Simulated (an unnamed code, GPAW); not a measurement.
# Polarising TaSi2N4 monolayer with a field along the normal

The dipole of the cell at several fields, atoms fixed. What does the strongest field give, and what length does the slope stand for?

Set-up. GPAW 26.7.0, plane waves (500 eV), PAW setups, PBE, 12×12 mesh, a dipole layer in the vacuum; geometry relaxed without an applied field with the unnamed code. The cell's area is 7.62 Å², and e/ε0 = 180.95 V Å.

What came out, but for one run:

| field (V/Å) | dipole (e Å) |
| --- | --- |
| −0.2 | −0.0671 |
| −0.1 | −0.0335 |
| −0.05 | −0.0168 |
| 0.05 | 0.0168 |
| 0.1 | 0.0335 |
| 0.2 | 0.0671 |
| 0.3 | ? |

**Question.** What is the dipole at 0.3 V/Å?

**Working.** A line through the 6 points has the slope α = 0.335 e Å per V/Å and the intercept p₀ = 0.0000 e Å (r.m.s. residual 3.1e−05). At 0.3 V/Å it gives p = 0.0000 + 0.335 × 0.3 = 0.1006 e Å; the run gives 0.1006 e Å, so the response stays linear to 0.0 % of the induced part. Dividing by ε0 and the area: α/(ε0 A) = 0.335 × 180.95 / 7.62 = 7.97 Å, against 7.04 Å between the outer nuclei.

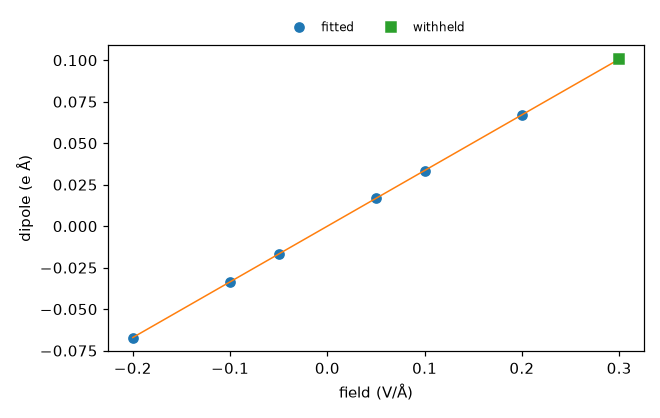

The line and the withheld run.

**Limits.** This is the electronic response alone; ions that move would add to it in polar layers. Spin-polarised runs started from parallel moments; another order may lie lower. Spin-orbit coupling is left out, which matters for the heavier atoms here.

Wall times in the study that this comes from, which may hold more runs than are used here (PBE, spin-polarised, TaSi2N4, 7 atoms), on shared hosts:

| program | run | k-mesh | cutoff | hardware | runs | wall time |
| --- | --- | --- | --- | --- | --- | --- |
| unnamed code | cell relaxation | 12×12×1 | 420 eV | 4 threads of Arm Neoverse V2 | 1 | 88 s |
